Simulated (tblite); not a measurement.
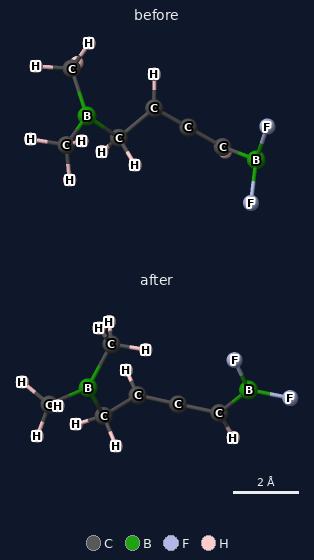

The structure of C6H10B2F2 before (top) and after (bottom) a relaxation, at one scale.

The picture is a ball-and-stick view, seen at a tilt.

All numbers below come from tblite 0.8.0, GFN2-xTB geometry optimisation, gas phase. 

> What changed between the two?

The atom that moves furthest after the best rigid fit is an F atom (2.49 Å). Largest moves by element: F 2.49 Å, H 2.36 Å, C 1.43 Å, B 1.15 Å. Near-neighbour distances that change, for instance: B–F 1.467 → 1.324 Å, C–H 1.129 → 1.090 Å, C–H 1.052 → 1.084 Å, B–C 1.553 → 1.536 Å. Among the angles between lasting bonds that change: C–C–H 127.6° → 116.0°, C–C–C 114.6° → 124.5°, B–C–H 126.8° → 118.4°. Groups turn about C–C by about 60°, B–C by about 45°, B–C by about 40°. Over 239 geometry steps the energy falls by 38.8 kcal/mol. The run took 2 s on 1 thread of Arm Neoverse V1 (shared host).
